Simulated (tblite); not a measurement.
**Run report: C7H18OSi, geometry relaxation (part 1 of 2)**

System: C7H18OSi.
Method: GFN2-xTB geometry optimisation, gas phase (tblite 0.8.0).

It belongs to a series of runs on one base structure; here: H on Si replaced by OiPr.

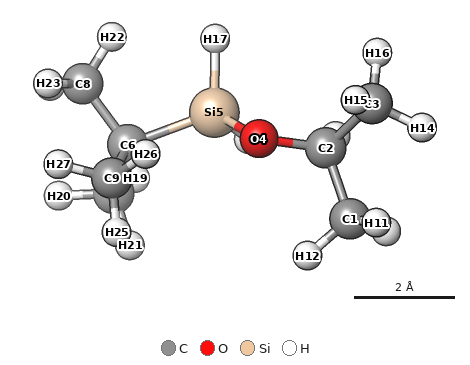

**Figure 1.** The starting structure (ball-and-stick view, seen at a tilt; atoms are numbered from 1 in the order of the input).

## Input file
```
{"job": {"kind": "relax", "xc": "GFN2-xTB", "basis": "xTB"}, "charge": 0, "multiplicity": 1}
C      2.717700    -1.288500    -0.768800
C      2.229400     0.044400    -0.220600
C      3.411100     0.600400     0.570700
O      1.087600    -0.072600     0.552800
Si    -0.188700     0.869700    -0.097600
C     -1.862100     0.118100     0.127900
C     -2.530700    -0.327600    -1.139200
C     -2.693500     1.150000     0.871200
C     -1.747100    -1.078100     1.074100
H      3.135800    -1.111200    -1.758700
H      3.536200    -1.710900    -0.134600
H      1.912000    -2.077200    -0.754400
H      2.074400     0.723000    -1.077900
H      4.327600     0.288100     0.028600
H      3.447500     0.192200     1.592000
H      3.402900     1.712000     0.606900
H     -0.098900     2.179600     0.585200
H      0.043300     0.965100    -1.557600
H     -2.434700     0.395700    -1.955700
H     -3.614500    -0.438400    -0.924000
H     -2.185100    -1.331700    -1.484900
H     -2.086800     2.033000     1.149800
H     -3.055000     0.706200     1.844000
H     -3.613600     1.422200     0.278100
H     -1.709500    -2.029000     0.550800
H     -0.845200    -0.879800     1.701100
H     -2.679800    -1.028200     1.693700
```

The first line tells a small driver script what to run in tblite; the rest is the geometry in Å.

Run on 1 CPU thread, shared host.

Launch command:
```bash
OMP_NUM_THREADS=1 python <driver script> task.json out
```

## Log
```
step      E/eV     max force
  0    -815.52793    2.497
  1    -815.88457    1.149
  2    -815.99590    0.800
  3    -816.06526    0.676
  4    -816.17459    0.637
  5    -816.23232    0.731
  6    -816.31068    0.618
  7    -816.35950    0.420
  8    -816.39136    0.316
  9    -816.41202    0.342
 10    -816.43458    0.367
 11    -816.45749    0.410
 12    -816.47667    0.279
 13    -816.48999    0.253
 14    -816.50143    0.202
 15    -816.51392    0.253
 16    -816.52630    0.248
 17    -816.53743    0.228
 18    -816.54799    0.232
 19    -816.55974    0.246
 20    -816.57350    0.292
 21    -816.58902    0.235
 22    -816.60441    0.233
 23    -816.61717    0.201
 24    -816.62739    0.221
 25    -816.63734    0.226
 26    -816.64979    0.243
 27    -816.66782    0.376
 28    -816.69109    0.430
 29    -816.71372    0.330
 30    -816.73016    0.297
 31    -816.73515    0.300
 32    -816.74770    0.268
 33    -816.75455    0.234
 34    -816.76482    0.158
 35    -816.76940    0.154
 36    -816.77548    0.136
 37    -816.78177    0.135
 38    -816.78944    0.163
 39    -816.79667    0.260
 40    -816.79859    0.310
 41    -816.81090    0.171
 42    -816.81996    0.172
 43    -816.83322    0.173
 44    -816.83914    0.185
 45    -816.84564    0.170
 46    -816.85173    0.172
 47    -816.85957    0.161
 48    -816.86513    0.144
 49    -816.87088    0.158
 50    -816.87677    0.191
 51    -816.88490    0.215
 52    -816.89644    0.230
 53    -816.91128    0.238
 54    -816.92231    0.382
 55    -816.93175    0.255
 56    -816.94114    0.243
 57    -816.95004    0.232
 58    -816.95627    0.157
 59    -816.96276    0.186
 60    -816.96726    0.125
 61    -816.97049    0.125
 62    -816.97439    0.119
 63    -816.97945    0.133
 64    -816.98347    0.130
 65    -816.98713    0.113
 66    -816.99008    0.106
 67    -816.99225    0.107
 68    -816.99403    0.100
 69    -816.99535    0.081
 70    -816.99626    0.074
 71    -816.99711    0.046
 72    -816.99774    0.042
 73    -816.99827    0.049
 74    -816.99889    0.052
 75    -816.99941    0.049
 76    -816.99986    0.043
 77    -817.00036    0.039
 78    -817.00097    0.045
 79    -817.00158    0.052
 80    -817.00208    0.043
 81    -817.00250    0.043
 82    -817.00293    0.052
 83    -817.00340    0.053
 84    -817.00386    0.045
 85    -817.00429    0.037
 86    -817.00472    0.041
 87    -817.00521    0.042
 88    -817.00583    0.063
 89    -817.00664    0.072
 90    -817.00757    0.060
 91    -817.00836    0.049
 92    -817.00890    0.052
 93    -817.00933    0.049
 94    -817.00981    0.040
 95    -817.01038    0.045
 96    -817.01092    0.045
 97    -817.01128    0.040
 98    -817.01154    0.033
 99    -817.01179    0.033
100    -817.01208    0.033
101    -817.01235    0.032
102    -817.01259    0.028
103    -817.01281    0.029
104    -817.01303    0.036
105    -817.01325    0.042
106    -817.01345    0.034
107    -817.01362    0.029
108    -817.01380    0.029
109    -817.01406    0.039
110    -817.01444    0.039
111    -817.01491    0.045
112    -817.01535    0.042
113    -817.01576    0.045
114    -817.01619    0.046
115    -817.01669    0.048
116    -817.01723    0.055
117    -817.01777    0.051
118    -817.01830    0.055
119    -817.01892    0.053
120    -817.01969    0.059
121    -817.02059    0.064
122    -817.02140    0.068
123    -817.02209    0.062
124    -817.02268    0.061
125    -817.02355    0.056
126    -817.02413    0.044
127    -817.02471    0.053
128    -817.02501    0.040
129    -817.02526    0.041
130    -817.02551    0.039
131    -817.02581    0.049
132    -817.02617    0.056
133    -817.02649    0.041
134    -817.02682    0.041
135    -817.02718    0.045
136    -817.02757    0.063
137    -817.02799    0.051
138    -817.02844    0.045
139    -817.02883    0.036
140    -817.02915    0.036
141    -817.02939    0.037
142    -817.02962    0.038
143    -817.02987    0.035
144    -817.03017    0.032
145    -817.03041    0.038
146    -817.03060    0.033
147    -817.03076    0.024
148    -817.03095    0.032
149    -817.03117    0.035
150    -817.03139    0.034
151    -817.03157    0.024
152    -817.03170    0.023
153    -817.03182    0.025
154    -817.03193    0.028
155    -817.03203    0.022
156    -817.03212    0.018
157    -817.03221    0.020
158    -817.03232    0.023
159    -817.03244    0.025
160    -817.03255    0.020
161    -817.03264    0.015
162    -817.03270    0.015
163    -817.03275    0.017
164    -817.03281    0.017
165    -817.03288    0.017
166    -817.03294    0.016
167    -817.03300    0.016
168    -817.03307    0.014
169    -817.03314    0.017
170    -817.03320    0.018
171    -817.03324    0.013
172    -817.03327    0.010
173    -817.03330    0.010
```

## Trajectory as extended XYZ (Å, eV, eV/Å), 8 of the 174 frames kept, from step=0 to step=173
```
27
Properties=species:S:1:pos:R:3:forces:R:3 step=0 energy=-815.52793
C     2.7177   -1.2885   -0.7688   -0.1220  -1.6340   0.4020
C     2.2294    0.0444   -0.2206    1.4300   0.0670  -0.1160
C     3.4111    0.6004    0.5707    0.7270   0.7510   0.0820
O     1.0876   -0.0726    0.5528   -1.8820   1.2070  -1.1120
Si   -0.1887    0.8697   -0.0976    2.2680  -0.3340   0.1230
C    -1.8621    0.1181    0.1279   -0.1220  -0.5320   0.7140
C    -2.5307   -0.3276   -1.1392   -1.1240  -0.6640  -0.7220
C    -2.6935    1.1500    0.8712   -1.2590   0.5800   0.6780
C    -1.7471   -1.0781    1.0741   -0.2600   0.4160   0.9880
H     3.1358   -1.1112   -1.7587   -0.2520  -0.3920   0.0270
H     3.5362   -1.7109   -0.1346   -0.6790   0.2960  -0.3980
H     1.9120   -2.0772   -0.7544    0.6870   0.9690  -0.3940
H     2.0744    0.7230   -1.0779   -0.0180  -0.1960   0.2790
H     4.3276    0.2881    0.0286   -0.4080   0.4150   0.4830
H     3.4475    0.1922    1.5920   -0.1150   0.1900  -0.4590
H     3.4029    1.7120    0.6069   -0.0960  -0.7390   0.1700
H    -0.0989    2.1796    0.5852    0.1850  -0.1740  -0.2420
H     0.0433    0.9651   -1.5576   -0.0700   0.1580   0.2260
H    -2.4347    0.3957   -1.9557    0.0420  -0.1970   0.1730
H    -3.6145   -0.4384   -0.9240    0.4370  -0.0550  -0.2740
H    -2.1851   -1.3317   -1.4849   -0.0300   0.9060   0.1670
H    -2.0868    2.0330    1.1498   -0.9250  -0.3110  -0.3080
H    -3.0550    0.7062    1.8440    0.1460   0.7620  -0.9360
H    -3.6136    1.4222    0.2781    1.0570   0.1060   0.6620
H    -1.7095   -2.0290    0.5508    0.2970   0.0470   0.1990
H    -0.8452   -0.8798    1.7011   -0.9070  -0.7970  -0.1840
H    -2.6798   -1.0282    1.6937    0.9930  -0.8450  -0.2250
27
Properties=species:S:1:pos:R:3:forces:R:3 step=25 energy=-816.63734
C     2.7475   -1.4320   -0.7934    0.0180   0.0400   0.0840
C     2.3944    0.0160   -0.4177    0.0410  -0.0440   0.0030
C     3.3618    0.6130    0.6067   -0.0540  -0.0330  -0.0540
O     1.0938    0.0217    0.1313    0.0100  -0.1070  -0.0420
Si   -0.1519    0.9803   -0.2309    0.0280  -0.0290   0.0100
C    -1.8042    0.1504    0.2479   -0.1510   0.0110   0.0910
C    -2.5158   -0.3062   -1.0291   -0.0780  -0.0550  -0.0070
C    -2.7286    1.1884    0.9096   -0.1200   0.0660   0.0890
C    -1.6965   -1.0781    1.1600    0.0130  -0.0600   0.0010
H     3.3134   -1.4801   -1.7232   -0.0720   0.0530   0.1110
H     3.3334   -1.9004   -0.0068   -0.0320  -0.0210   0.0210
H     1.8196   -1.9907   -0.9059    0.1030   0.0220  -0.0840
H     2.3995    0.6308   -1.3294   -0.0350   0.0190   0.0990
H     4.3877    0.5860    0.2439   -0.0890  -0.0530  -0.0420
H     3.2940    0.0427    1.5328    0.0140   0.0690  -0.0620
H     3.0912    1.6483    0.8100   -0.0180  -0.0820   0.0010
H    -0.0195    2.2676    0.4652    0.0820   0.0270  -0.0430
H    -0.2060    1.2041   -1.6803    0.1050   0.1340  -0.0530
H    -2.6496    0.5152   -1.7281    0.0590   0.0440  -0.0100
H    -3.5031   -0.6795   -0.7702   -0.1040  -0.1540  -0.0300
H    -1.9682   -1.0979   -1.5310    0.0610  -0.0480  -0.0450
H    -2.2382    2.1094    1.2110    0.1470  -0.0620   0.0030
H    -3.1938    0.7665    1.7959   -0.0780   0.0270   0.0660
H    -3.5244    1.4677    0.2230   -0.0150   0.0660   0.0170
H    -1.3327   -1.9399    0.6091    0.1460  -0.0160  -0.1010
H    -1.0384   -0.9385    2.0131    0.0300   0.2230  -0.0220
H    -2.6854   -1.3381    1.5395   -0.0110  -0.0360   0.0020
27
Properties=species:S:1:pos:R:3:forces:R:3 step=49 energy=-816.87088
C     2.7359   -1.5280   -0.7869    0.0040  -0.0040   0.0390
C     2.2888   -0.0990   -0.4952    0.0150   0.0670  -0.0460
C     3.1281    0.5662    0.5907    0.0160   0.0380  -0.0390
O     0.9373   -0.1148   -0.1121   -0.0160   0.0170  -0.0410
Si   -0.1704    1.0500   -0.2920   -0.0260  -0.0040  -0.0220
C    -1.8031    0.2087    0.2364   -0.0060  -0.0470   0.0160
C    -2.5282   -0.3457   -0.9946   -0.0250  -0.0030   0.0120
C    -2.7320    1.2089    0.9358    0.0270   0.0020  -0.0330
C    -1.4685   -0.9416    1.1866    0.0150  -0.0180   0.0600
H     3.6370   -1.5184   -1.3901    0.0950  -0.0160   0.0120
H     2.9283   -2.0624    0.1370   -0.0020  -0.0520   0.0770
H     1.9588   -2.0552   -1.3317   -0.0480   0.0260  -0.0470
H     2.3806    0.4912   -1.4146   -0.0230   0.0720  -0.0870
H     4.1599    0.6683    0.2646    0.0060  -0.0830   0.0120
H     3.0927   -0.0209    1.5077   -0.0220   0.0890  -0.0730
H     2.7278    1.5605    0.7782    0.0200  -0.0550   0.0860
H     0.1396    2.2146    0.5534   -0.0070  -0.0110  -0.0770
H    -0.2479    1.4573   -1.7014    0.0490   0.1040   0.0310
H    -2.8831    0.4833   -1.6068    0.0360  -0.1200  -0.0730
H    -3.3916   -0.9479   -0.7026    0.0460   0.0700   0.0180
H    -1.8726   -0.9725   -1.6011   -0.0350   0.0620   0.0960
H    -2.1776    1.9225    1.5400    0.0310  -0.1000   0.1190
H    -3.4490    0.6995    1.5801    0.0100  -0.0170  -0.0790
H    -3.2879    1.7877    0.2019   -0.0070   0.0100  -0.0330
H    -0.6755   -1.5531    0.7668   -0.0330  -0.0760  -0.0030
H    -1.1159   -0.5506    2.1386   -0.0360  -0.0190   0.0280
H    -2.3314   -1.5821    1.3642   -0.0830   0.0680   0.0460
27
Properties=species:S:1:pos:R:3:forces:R:3 step=74 energy=-816.99889
C     2.7418   -1.5156   -0.8172   -0.0130   0.0370   0.0100
C     2.2977   -0.0726   -0.5899   -0.0200   0.0140   0.0040
C     3.0942    0.5925    0.5270    0.0100   0.0010   0.0010
O     0.9317   -0.0904   -0.2648   -0.0250  -0.0440  -0.0100
Si   -0.1781    1.0801   -0.2815    0.0080  -0.0100  -0.0070
C    -1.7810    0.1876    0.2582    0.0160  -0.0080   0.0030
C    -2.4945   -0.4198   -0.9510    0.0060   0.0010  -0.0010
C    -2.7210    1.1944    0.9172    0.0260   0.0020   0.0010
C    -1.4748   -0.9294    1.2570    0.0020   0.0070   0.0140
H     3.7759   -1.5455   -1.1464    0.0260   0.0000   0.0110
H     2.6407   -2.0803    0.1060    0.0080  -0.0010   0.0060
H     2.1161   -1.9786   -1.5747   -0.0140  -0.0010  -0.0230
H     2.4326    0.5045   -1.5160   -0.0140  -0.0070  -0.0070
H     4.1525    0.5979    0.2841    0.0220  -0.0050  -0.0070
H     2.9450    0.0525    1.4587   -0.0100  -0.0020  -0.0110
H     2.7534    1.6154    0.6589    0.0070   0.0090   0.0050
H     0.1534    2.1809    0.6351    0.0030  -0.0110   0.0100
H    -0.3056    1.6602   -1.6272   -0.0110   0.0090   0.0280
H    -2.7262    0.3444   -1.6901    0.0120   0.0040   0.0030
H    -3.4323   -0.8861   -0.6461    0.0160  -0.0190   0.0090
H    -1.8747   -1.1795   -1.4215    0.0110   0.0090  -0.0170
H    -2.2785    1.5964    1.8255   -0.0030   0.0140   0.0090
H    -3.6667    0.7200    1.1800   -0.0010   0.0110   0.0000
H    -2.9281    2.0262    0.2484   -0.0170  -0.0010  -0.0300
H    -0.7631   -1.6339    0.8361   -0.0100  -0.0240  -0.0240
H    -1.0457   -0.5247    2.1713   -0.0060   0.0210   0.0040
H    -2.3845   -1.4702    1.5157   -0.0300  -0.0060   0.0210
```
